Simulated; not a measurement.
# Thickness series of a ZrC/MoSe2/Sc junction, part 2 of 5

Wanted: T(E), the conductance and its decay constant for ZrC/MoSe2/Sc. The lower electrode is ZrC rock salt(111), the upper one Sc hcp(0001); the barrier is MoSe2 3R layers (two layers in the relaxed core). In the first transport cell, after relaxation, the nearest pair of electrode and barrier is Zr–Se at 2.77 Å, along the normal, at the lower face and Sc–Se at 2.73 Å, along the normal, at the upper one. All share a net of side 3.3 Å, which strains the lower electrode by -0.9 %, the upper one by -0.6 % and the barrier by +0.0 %, against typed lattice constants near PBE's. The first steps treat the bulk electrodes alone.

PBE+D3(BJ) DFT, plane waves, PAW files (the session's first sound run).

So far: The structure; Layer spacing of the electrode, 6 atoms, electrode ZrC rock salt(111).

## Step 3: The strained electrode, 2 atoms, electrode Sc hcp(0001)

System of this step: Sc. Symmetry: P6_3/mmc, No. 194, hexagonal system. Conventional cell: a = 3.300 Å, b = 3.300 Å, c = 5.182 Å, α = 90.00°, β = 90.00°, γ = 120.00°. Nearest to Sc lie 12 Sc at 3.22 to 3.30 Å.

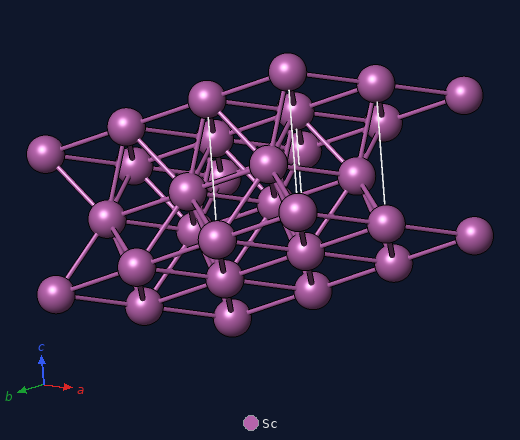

The cell of this step (scandium purple). 2×3×1 cells are drawn. Some periodic images of atoms are drawn too.

The electrode is held to the junction's net and relaxed along the normal; its spacing is used for the ideal lead layers.

File input.yaml:

```yaml
crystal:
  lattice:
    - [3.3, 0.0, 0.0]
    - [-1.65, 2.8578838325, 0.0]
    - [0.0, 0.0, 5.1817590361]
  atoms:
    - { symbol: Sc, position: [0.0, 0.0, 0.0] }
    - { symbol: Sc, position: [0.3333333333, 0.6666666667, 0.5] }
kpoints:
  mp_grid: { grid: [12, 12, 6] }
scf:
  occupations: { method: fermi_dirac, width: 0.1 }
  max_iter: 150
hamiltonian:
  xc: pbe
  dispersion: d3bj
relax:
  f_tol: 0.01
  max_steps: 40
  cell: { fix: [a, b, angles] }
```

Launch:

```sh
> dft run input.yaml --threads 4 --pin off --max-ram 10240MiB --backend cpu --events-out ev --progress --plain --runs-dir out
```

Numbers of over 12 decimals in the logs are rounded to 6 here.

What it wrote:

```text
[...]
Crystal: 2 atoms, lattice volume = 48.869 Å³
Basis set: ecut = 420 eV, 965 PW (Γ), exchange–correlation on 48×48×72 points (8 copies of the dense FFT grid, shifted against one another)
Bands: 15, of which v1, the nominal top of the filled ones, is band 11 counted from 1 (10 counted from 0)
Symmetry: 24 space group operations
[...]
k-points: 76 of 864
[...]
SCF iter   1: F=—  HF=-4272.466058 eV  |F-HF|=—  |Δ(HF+E_count)|=         —  Δρ=1.88e-3  dr2=1.65e-3  ethr=1.77e-3  ⟨swp⟩=3.1  Hψ=4672  notcnv=0
[...]
SCF iter   6: F=-4272.465398 eV  HF=-4272.465398 eV  |F-HF|=2.64e-11  |Δ(HF+E_count)|=   5.79e-9  Δρ=9.04e-7  dr2=2.86e-10  ethr=2.89e-11  ⟨swp⟩=1.0  Hψ=3561  notcnv=0
SCF 1 converged in 6 iterations: F = -4272.465398 eV  dr2 = 2.86e-10
[...]
relax step   1: F+E_penalty+E_count = -4272.46539757 eV  Δ(F+E_penalty+E_count) = +0.000e0 eV  max|allowed force component| = 7.401e-17 eV/Å  Δτ_max = 0.0000 Å  P = -1.987 GPa  Ω = 48.869 Å³  fix = [a, b, alpha, beta, gamma]  reactions: a -1.854, b -1.854 GPa  (6 SCF iters, dr2 threshold 1.00e-7 eV, accepted)
Crystal: 2 atoms, lattice volume = 47.812 Å³
Basis set: ecut = 420 eV, 953 PW (Γ), exchange–correlation on 48×48×72 points (8 copies of the dense FFT grid, shifted against one another)
[...]
SCF iter   6: F=-4272.473398 eV  HF=-4272.473398 eV  |F-HF|=3.64e-12  |Δ(HF+E_count)|=    0.00e0  Δρ=1.10e-7  dr2=2.31e-12  ethr=1.00e-12  ⟨swp⟩=1.0  Hψ=3514  notcnv=0
SCF 2 converged in 6 iterations: F = -4272.473398 eV  dr2 = 2.31e-12
relax step   2: F+E_penalty+E_count = -4272.47339815 eV  Δ(F+E_penalty+E_count) = -8.001e-3 eV  max|allowed force component| = 8.789e-17 eV/Å  Δτ_max = 0.0000 Å  P = -0.890 GPa  Ω = 47.812 Å³  energy of the carried Pulay correction = +1.592e-4 eV  fix = [a, b, alpha, beta, gamma]  reactions: a -1.291, b -1.291 GPa  (6 SCF iters, dr2 threshold 2.00e-7 eV, accepted)
Crystal: 2 atoms, lattice volume = 47.770 Å³
[...]
SCF iter   7: F=-4272.473415 eV  HF=-4272.473415 eV  |F-HF|=1.82e-12  |Δ(HF+E_count)|=  9.09e-13  Δρ=1.29e-9  dr2=5.10e-16  ethr=1.00e-12  ⟨swp⟩=1.0  Hψ=2584  notcnv=0
SCF 3 converged in 7 iterations: F = -4272.473415 eV  dr2 = 5.10e-16
relax step   3: F+E_penalty+E_count = -4272.47341512 eV  Δ(F+E_penalty+E_count) = -1.698e-5 eV  max|allowed force component| = 4.626e-17 eV/Å  Δτ_max = 0.0000 Å  P = -0.844 GPa  Ω = 47.770 Å³  energy of the carried Pulay correction = +1.656e-4 eV  fix = [a, b, alpha, beta, gamma]  reactions: a -1.268, b -1.268 GPa  (7 SCF iters, dr2 threshold 1.83e-8 eV, accepted)
[...]
SCF iter   8: F=-4272.473253 eV  HF=-4272.473253 eV  |F-HF|=9.09e-13  |Δ(HF+E_count)|=  9.09e-13  Δρ=5.56e-11  dr2=3.20e-19  ethr=1.00e-12  ⟨swp⟩=1.0  Hψ=2584  notcnv=0
SCF 4 converged in 8 iterations: F = -4272.473253 eV  dr2 = 3.20e-19
relax step   4: F+E_penalty+E_count = -4272.47325273 eV  Δ(F+E_penalty+E_count) = +1.624e-4 eV  max|allowed force component| = 5.089e-17 eV/Å  Δτ_max = 0.0000 Å  P = -0.844 GPa  Ω = 47.770 Å³  fix = [a, b, alpha, beta, gamma]  reactions: a -1.267, b -1.267 GPa  stress off target by 3.82e-3 GPa on what of the cell is left free  SCF on the basis re-selected at this cell (its energy is not comparable with the rows above)  (8 SCF iters)
[...]
SCF converged after 8 iterations
Free energy (F): -4272.473253 eV
[...]
Internal energy: -4272.354237 eV  (E = F + TS)
E sigma→0 (E₀):  -4272.413745 eV
Entropy (-TS):   -0.119015 eV (-59.508 meV/atom)
Fermi energy:    9.611990 eV
[...]
--- Stress (GPa, compression-positive) ---
       -1.267443       0.000000       0.000000
        0.000000      -1.267443       0.000000
        0.000000       0.000000       0.003822
  P = ⅓ Tr σ = -0.8437 GPa (-8.437 kbar)
--- Relaxed structure (3 steps of the walk, 3 accepted, 1 SCFs on fresh bases) ---
[...]
cell:  # Å, volume = 47.7702 Å³
    - [3.300000, 0, 0.0]
    - [-1.650000, 2.857884, 0.0]
    - [0.0, 0.0, 5.065222]
  atoms:
    - { symbol: Sc, position: [9.251858539620026e-18, -5.0885221963063406e-17, 0.0] }
    - { symbol: Sc, position: [0.333333, 0.666667, 0.5] }
```

Wall time 2.5 s (4 threads of Arm Neoverse V2, shared host); peak memory 0.44 GiB; 8.8 s of CPU time.

Step by step:

```
step  energy less that of the first step (eV)  largest force component (eV/Å)  pressure (GPa)  volume (Å³)
   1                                   0.0000                          0.0000           -1.99        48.87
   2                                  -0.0080                          0.0000           -0.89        47.81
   3                                  -0.0080                          0.0000           -0.84        47.77
  4*                                  -0.0079                          0.0000           -0.84        47.77
```

Relaxation steps marked * repeat the geometry before them on a plane-wave basis chosen anew for their cell, so energy and pressure can jump there.

The run keeps the 24 symmetry operations that it works with, so distortions that break them were not tested.

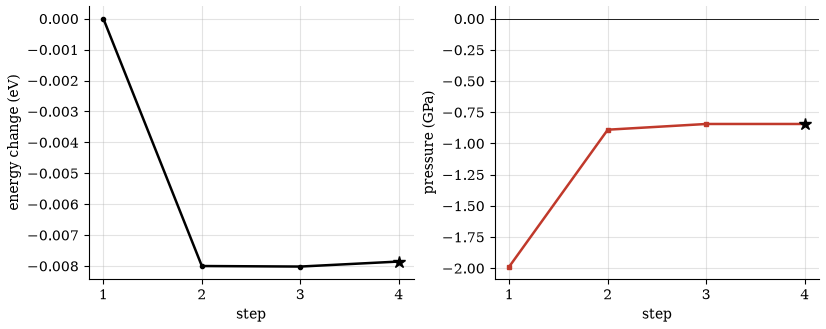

Energy and pressure along the relaxation. Stars mark steps on a basis chosen anew.

```
conventional cell, symmetrised  before  after  change
                         a (Å)   3.300  3.300  +0.0 %
                         b (Å)   3.300  3.300  +0.0 %
                         c (Å)   5.182  5.065  -2.2 %
              volume (Å³/atom)   24.43  23.89  -2.2 %
```

The relaxed structure:

```xyz
2
Lattice="3.3000 0.0000 0.0000 -1.6500 2.8579 0.0000 0.0000 0.0000 5.0652" Properties=species:S:1:pos:R:3 pbc="T T T"
Sc    0.0000    0.0000    0.0000
Sc    0.0000    1.9053    2.5326
```

Numbers from this step:

| Quantity | Value |
| --- | --- |
| free energy | -4272.4733 eV |
| Fermi energy | 9.612 eV |
| pressure | -0.8437 GPa |

The cell shrank by 2.2 % in volume.

## Step 4: Relaxation

System of this step: ZrC/MoSe2/Sc. The cell holds 14 atoms: 2 C, 2 Zr, 4 Se, 2 Mo and 4 Sc. Cell: a = 3.300 Å, b = 3.300 Å, c = 43.484 Å, α = 90.0°, β = 90.0°, γ = 120.0°. Vacuum lies along c.

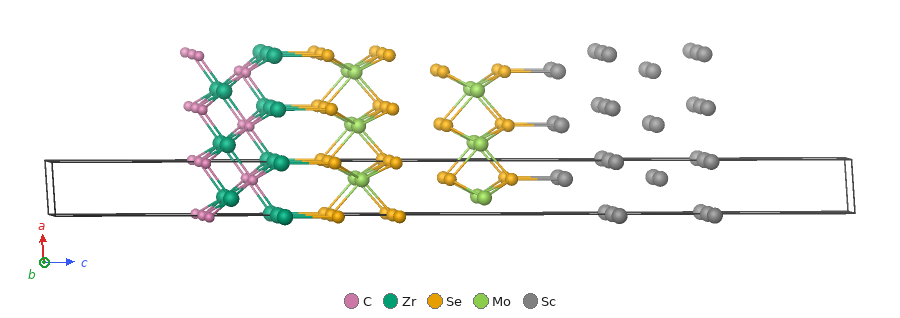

The cell of this step (carbon pink, zirconium teal, selenium orange, molybdenum green, scandium grey). Bonds to atoms that aren't drawn are left out. 3×2×1 cells are drawn. Some periodic images of atoms are drawn too.

Tunnelling depends exponentially on distance, so the interfaces are relaxed first. A short slab in vacuum serves: only the barrier and the layers next to it are taken over, and later cells can add or drop layers in the barrier's middle. The dipole correction removes the field that unlike faces would set up across the vacuum. Dispersion is added because the sheets are held by van der Waals forces.

File input.yaml:

```yaml
crystal:
  lattice:
    - [3.3, 0.0, 0.0]
    - [-1.65, 2.8578838325, 0.0]
    - [0.0, 0.0, 43.4844099761]
  atoms:
    - { symbol: C, position: [0.0, 0.0, 0.1839739807] }
    - { symbol: Zr, position: [0.33333333, 0.66666667, 0.2154419999] }
    - { symbol: C, position: [0.66666667, 0.33333333, 0.2469100192] }
    - { symbol: Zr, position: [0.0, 0.0, 0.2783780385] }
    - { symbol: Se, position: [0.0, 0.0, 0.3450686065] }
    - { symbol: Mo, position: [0.66666667, 0.33333333, 0.383473175] }
    - { symbol: Se, position: [0.0, 0.0, 0.4218777434] }
    - { symbol: Se, position: [0.66666667, 0.33333333, 0.4937809075] }
    - { symbol: Mo, position: [0.33333333, 0.66666667, 0.532185476] }
    - { symbol: Se, position: [0.66666667, 0.33333333, 0.5705900445] }
    - { symbol: Sc, position: [0.66666667, 0.33333333, 0.6372806125] }
    - { symbol: Sc, position: [0.0, 0.0, 0.6968624148] }
    - { symbol: Sc, position: [0.66666667, 0.33333333, 0.756444217] }
    - { symbol: Sc, position: [0.0, 0.0, 0.8160260193] }
kpoints:
  mp_grid: { grid: [8, 8, 1] }
scf:
  occupations: { method: fermi_dirac, width: 0.1 }
  max_iter: 150
hamiltonian:
  xc: pbe
  dispersion: d3bj
efield:
  axis: 3
  dipole_correction: true
relax:
  f_tol: 0.04
  max_steps: 60
output:
  forces: true
```

What it wrote:

```text
[...]
Crystal: 14 atoms, lattice volume = 410.102 Å³
Basis set: ecut = 420 eV, 8149 PW (Γ), exchange–correlation on 48×48×600 points (8 copies of the dense FFT grid, shifted against one another)
Bands: 101, of which v1, the nominal top of the filled ones, is band 84 counted from 1 (83 counted from 0)
Symmetry: 6 space group operations
[...]
k-points: 10 of 64 (time reversal used)
[...]
SCF iter   1: F=—  HF=-49207.897304 eV  |F-HF|=—  |Δ(HF+E_count)|=         —  Δρ=1.03e-2  dr2=4.19e1  ethr=1.77e-3  p=0.186 e·Å  D=8.20e-2 V/Å  ΔV_dip=-3.57 eV  dr2_dipole=4.54e1  V_vac-E_F(+/−)=3.60/7.15 eV  ⟨swp⟩=7.5  Hψ=3774  notcnv=0
efield: sawtooth ramp at fractional position 0.9500 (placed from the atoms, in the widest stretch of the axis that holds none; the zero of the levels goes with the place), width 0.1000; the density the first Hamiltonian is built on has a dipole p = 0.186 e·Å; the dipole correction subtracts the counter field D = 8.20e-2 V/Å, which shifts the + side's vacuum level by -3.57 eV against the − side's; the planar-averaged density in the ramp window peaks in size at 1.0e-4 e/Å³
[...]
SCF iter   2: F=—  HF=-49207.825537 eV  |F-HF|=—  |Δ(HF+E_count)|=   7.18e-2  Δρ=6.14e-3  dr2=1.31e0  ethr=1.77e-3  p=0.167 e·Å  D=7.36e-2 V/Å  ΔV_dip=-3.20 eV  dr2_dipole=1.72e-1  V_vac-E_F(+/−)=3.61/6.81 eV  ⟨swp⟩=2.5  Hψ=1509  notcnv=0
[...]
SCF iter   8: F=-49207.728506 eV  HF=-49207.728512 eV  |F-HF|=5.82e-6  |Δ(HF+E_count)|=   1.43e-5  Δρ=3.20e-5  dr2=1.10e-5  ethr=2.38e-8  p=0.165 e·Å  D=7.26e-2 V/Å  ΔV_dip=-3.16 eV  dr2_dipole=2.02e-7  V_vac-E_F(+/−)=3.63/6.79 eV  ⟨swp⟩=4.6  Hψ=3074  notcnv=0
WARN: efield: at this solve's end the planar-averaged density reaches 4.66e-5 e/Å³ inside the ramp window [0.9270, 0.0730] (bound 1e-5 e/Å³); by the running means of the window's planes the mean density over a ramp is at most 4.22e-5 e/Å³, which is held to the bound (the quickstart, § The vacuum guard, A window that rings); the window's nearer edge stands 4.83 Å from this solve's nearest atom along the axis. Its work [...]
SCF 1 converged in 8 iterations: F = -49207.728506 eV  dr2 = 1.10e-5
[...]
relax step   1: F+E_penalty+E_count = -49207.72850643 eV  Δ(F+E_penalty+E_count) = +0.000e0 eV  max|allowed force component| = 1.650e0 eV/Å  Δτ_max = 0.0000 Å  (8 SCF iters, dr2 threshold 4.00e-5 eV, accepted)
[...]
SCF iter   1: F=—  HF=-49208.624131 eV  |F-HF|=—  |Δ(HF+E_count)|=         —  Δρ=1.95e-2  dr2=5.26e1  ethr=3.10e-3  p=0.165 e·Å  D=7.26e-2 V/Å  ΔV_dip=-3.16 eV  dr2_dipole=7.43e1  V_vac-E_F(+/−)=3.72/6.88 eV  ⟨swp⟩=3.4  Hψ=1935  notcnv=0
efield: sawtooth ramp at fractional position 0.9500 (handed on by an earlier solve), width 0.1000; the density the first Hamiltonian is built on has a dipole p = 0.165 e·Å; the dipole correction subtracts the counter field D = 7.26e-2 V/Å, which shifts the + side's vacuum level by -3.16 eV against the − side's; the planar-averaged density in the ramp window peaks in size at 4.2e-5 e/Å³
[...]
SCF iter   2: F=—  HF=-49210.524601 eV  |F-HF|=—  |Δ(HF+E_count)|=    1.90e0  Δρ=4.35e-2  dr2=4.07e2  ethr=3.10e-3  p=0.208 e·Å  D=9.19e-2 V/Å  ΔV_dip=-4.00 eV  dr2_dipole=5.73e2  V_vac-E_F(+/−)=3.32/7.32 eV  ⟨swp⟩=2.6  Hψ=1632  notcnv=0  recentre
[...]
SCF iter  10: F=-49208.193447 eV  HF=-49208.193475 eV  |F-HF|=2.78e-5  |Δ(HF+E_count)|=   3.73e-6  Δρ=1.76e-5  dr2=1.54e-5  ethr=5.95e-8  p=0.166 e·Å  D=7.32e-2 V/Å  ΔV_dip=-3.18 eV  dr2_dipole=1.40e-5  V_vac-E_F(+/−)=3.61/6.79 eV  ⟨swp⟩=2.8  Hψ=3209  notcnv=0
[...]
SCF 2 converged in 10 iterations: F = -49208.193447 eV  dr2 = 1.54e-5
[...]
relax step   2: F+E_penalty+E_count = -49208.19344745 eV  Δ(F+E_penalty+E_count) = -4.649e-1 eV  max|allowed force component| = 1.505e0 eV/Å  Δτ_max = 0.1946 Å  (10 SCF iters, dr2 threshold 1.00e-4 eV, accepted)
SCF iter   1: F=—  HF=-49209.293529 eV  |F-HF|=—  |Δ(HF+E_count)|=         —  Δρ=2.39e-2  dr2=3.31e1  ethr=3.10e-3  p=0.166 e·Å  D=7.32e-2 V/Å  ΔV_dip=-3.18 eV  dr2_dipole=4.48e1  V_vac-E_F(+/−)=3.68/6.87 eV  ⟨swp⟩=5.5  Hψ=2410  notcnv=0
[...]
SCF iter  10: F=-49208.586616 eV  HF=-49208.586684 eV  |F-HF|=6.77e-5  |Δ(HF+E_count)|=   1.17e-5  Δρ=1.78e-5  dr2=3.20e-5  ethr=5.95e-8  p=0.135 e·Å  D=5.98e-2 V/Å  ΔV_dip=-2.60 eV  dr2_dipole=3.85e-5  V_vac-E_F(+/−)=3.58/6.18 eV  ⟨swp⟩=2.9  Hψ=3096  notcnv=0
[...]
SCF 3 converged in 10 iterations: F = -49208.586616 eV  dr2 = 3.20e-5
relax step   3: F+E_penalty+E_count = -49208.58661613 eV  Δ(F+E_penalty+E_count) = -3.932e-1 eV  max|allowed force component| = 6.293e-1 eV/Å  Δτ_max = 0.1949 Å  (10 SCF iters, dr2 threshold 1.00e-4 eV, accepted)
[...]
relax step   4: F+E_penalty+E_count = -49208.61603296 eV  Δ(F+E_penalty+E_count) = -2.942e-2 eV  max|allowed force component| = 8.348e-1 eV/Å  Δτ_max = 0.1946 Å  (7 SCF iters, dr2 threshold 6.92e-5 eV, accepted)
[...]
relax step   5: F+E_penalty+E_count = -49208.67906391 eV  Δ(F+E_penalty+E_count) = -6.303e-2 eV  max|allowed force component| = 2.218e-1 eV/Å  Δτ_max = 0.1763 Å  (7 SCF iters, dr2 threshold 1.00e-4 eV, accepted)
[...]
relax step   6: F+E_penalty+E_count = -49208.68791171 eV  Δ(F+E_penalty+E_count) = -8.848e-3 eV  max|allowed force component| = 1.088e-1 eV/Å  Δτ_max = 0.1468 Å  (10 SCF iters, dr2 threshold 3.47e-6 eV, accepted)
SCF iter   1: F=—  HF=-49208.693105 eV  |F-HF|=—  |Δ(HF+E_count)|=         —  Δρ=1.85e-3  dr2=4.67e-2  ethr=1.40e-3  p=0.134 e·Å  D=5.92e-2 V/Å  ΔV_dip=-2.57 eV  dr2_dipole=3.47e-3  V_vac-E_F(+/−)=3.60/6.17 eV  ⟨swp⟩=2.6  Hψ=1644  notcnv=0
[...]
SCF iter   8: F=-49208.690842 eV  HF=-49208.690842 eV  |F-HF|=3.28e-8  |Δ(HF+E_count)|=   2.64e-8  Δρ=1.43e-6  dr2=4.59e-8  ethr=5.95e-11  p=0.134 e·Å  D=5.93e-2 V/Å  ΔV_dip=-2.58 eV  dr2_dipole=8.41e-9  V_vac-E_F(+/−)=3.59/6.17 eV  ⟨swp⟩=5.0  Hψ=3290  notcnv=0
[...]
SCF 7 converged in 8 iterations: F = -49208.690842 eV  dr2 = 4.59e-8
relax step   7: F+E_penalty+E_count = -49208.69084166 eV  Δ(F+E_penalty+E_count) = -2.930e-3 eV  max|allowed force component| = 1.796e-2 eV/Å  Δτ_max = 0.0346 Å  (8 SCF iters, accepted)
SCF converged after 8 iterations
Free energy (F): -49208.690842 eV
[...]
Internal energy: -49208.211413 eV  (E = F + TS)
E sigma→0 (E₀):  -49208.451127 eV
Entropy (-TS):   -0.479429 eV (-34.245 meV/atom)
Fermi energy:    6.406290 eV
Dipole field:    D = 0.059223 V/Å  (p = 0.134221 e·Å, saw-weighted, corrected)
Work function:   Φ+ = 3.5950 eV   Φ− = 6.1705 eV
Levels:          The Fermi level and band energies are counted from a zero that moves with the ramp; work functions are not
Vacuum region:   at the solve's end the planar-averaged density reaches 2.45e-5 e/Å³ inside the ramp window [0.9270, 0.0730] (bound 1e-5 e/Å³), and -1.49e-5 e/Å³ on another of its planes; by the running means of the window's planes the mean density over a ramp is at most 1.56e-5 e/Å³, which is held to the bound (the quickstart, § The vacuum guard, A window that rings)
[...]
--- Forces (eV/Å), atoms counted from 1 ---
  atom   1  C     -0.00000000    -0.00000000     0.00283998
  atom   2  Zr     0.00000000     0.00000000    -0.00453720
  atom   3  C      0.00000000    -0.00000000    -0.01796297
  atom   4  Zr     0.00000000     0.00000000     0.00888443
  atom   5  Se     0.00000000    -0.00000000    -0.00274223
  atom   6  Mo     0.00000000    -0.00000000     0.00125764
  atom   7  Se     0.00000000    -0.00000000     0.00107728
  atom   8  Se     0.00000000    -0.00000000    -0.00759068
  atom   9  Mo    -0.00000000     0.00000000     0.00567492
  atom  10  Se     0.00000000    -0.00000000    -0.00456611
  atom  11  Sc     0.00000000    -0.00000000     0.00932759
  atom  12  Sc    -0.00000000     0.00000000     0.00732477
  atom  13  Sc     0.00000000    -0.00000000     0.00122434
  atom  14  Sc     0.00000000     0.00000000    -0.00024948
  max |Σ_I F_I| component: 3.77e-5 eV/Å
--- Relaxed structure (7 steps of the walk, 7 accepted, 0 SCFs on fresh bases) ---
  F+E_penalty+E_count = -49208.69084166 eV   max|allowed force component| = 1.796e-2 eV/Å
  atoms:
    - { symbol: C, position: [2.4795769105132553e-17, 1.5860329011844264e-17, 0.200880] }
    - { symbol: Zr, position: [0.333333, 0.666667, 0.220473] }
    - { symbol: C, position: [0.666667, 0.333333, 0.259922] }
    - { symbol: Zr, position: [1.2477127131003002e-17, 1.586032901184295e-17, 0.282653] }
    - { symbol: Se, position: [9.457901982959546e-18, 1.5860329011843004e-17, 0.346248] }
    - { symbol: Mo, position: [0.666667, 0.333333, 0.385025] }
    - { symbol: Se, position: [9.757809440566171e-18, 1.5860329011843004e-17, 0.423364] }
    - { symbol: Se, position: [0.666667, 0.333333, 0.491128] }
    - { symbol: Mo, position: [0.333333, 0.666667, 0.529345] }
    - { symbol: Se, position: [0.666667, 0.333333, 0.568333] }
    - { symbol: Sc, position: [0.666667, 0.333333, 0.631063] }
    - { symbol: Sc, position: [1.2948154696850072e-19, 1.5860329011843044e-17, 0.688477] }
    - { symbol: Sc, position: [0.666667, 0.333333, 0.747197] }
    - { symbol: Sc, position: [-3.2401392064395075e-18, 1.5860329011843044e-17, 0.804186] }
```

Run time: 59 s. Hardware: 4 threads; peak memory 1.4 GiB.

(Continued in part 3 of 5.)

[Logs are printed without paths, hosts, clocks, repeated set-up lines and the standing remarks that a program may print on its own settings, such as how far it seeks lower states.]

[Hosts, paths, dates, database ids (printed as entryN), source tags and the programs' standing remarks are cut or masked in the printed files.]
